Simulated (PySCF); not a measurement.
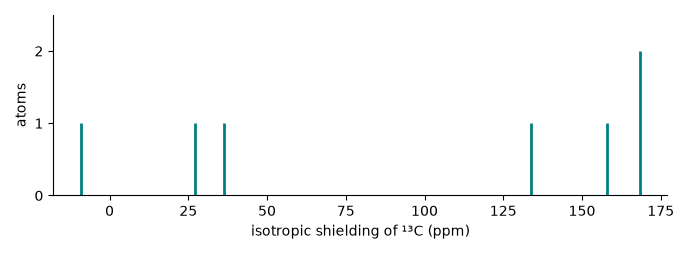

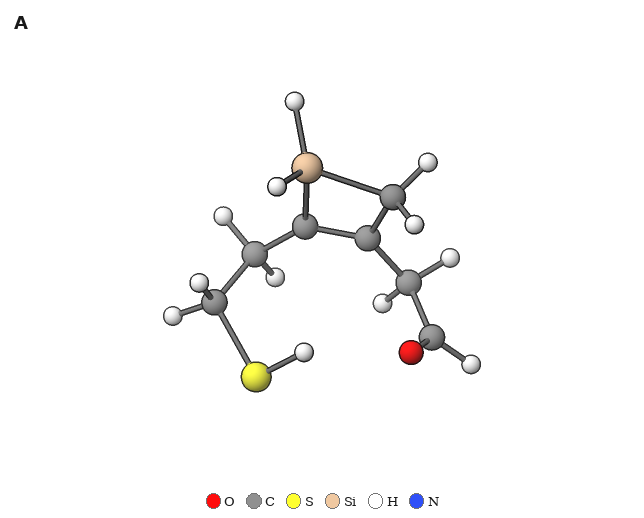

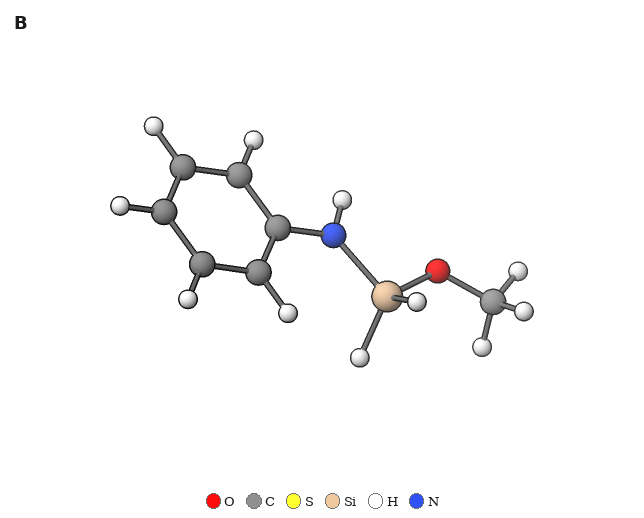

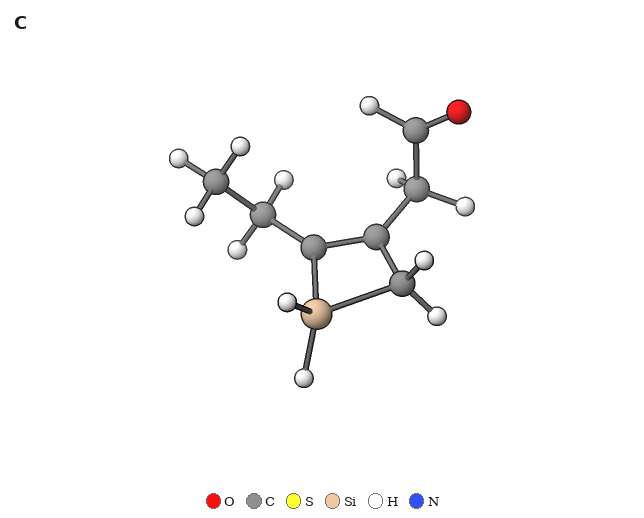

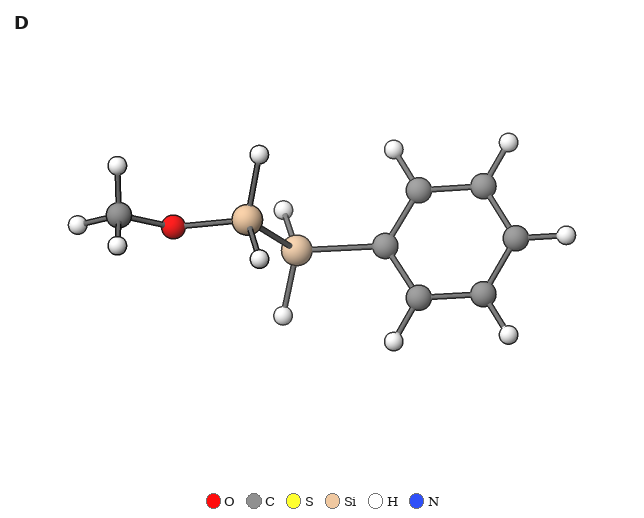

The sticks are computed shieldings of one of the molecules, for one fixed geometry (GFN2-xTB) with near-equal lines merged to their mean. Low shielding means a high chemical shift. Method: GIAO PBE0/pcSseg-1 NMR shielding, non-relativistic, gas phase (PySCF 2.14.0).

Which molecule gives this pattern?

C, `CCC1=C(CC=O)C[SiH2]1`. Its 7 C atoms give lines at −9.0, 27.1, 36.4, 133.7, 158.0, 168.3 (2 atoms) ppm.

The geometry is semi-empirical. Around Si such bond lengths and angles can be off by a tenth of an ångström or more and by several degrees, and values that hang on the shape move with them.

Run times: 4 timed runs behind this (PBE0/pcSseg-1 NMR shielding; inputs of 21 to 22 atoms) took 1.7 to 2 min of wall time each, on one thread of Arm Neoverse N1. The hosts were shared, so the times are rough.
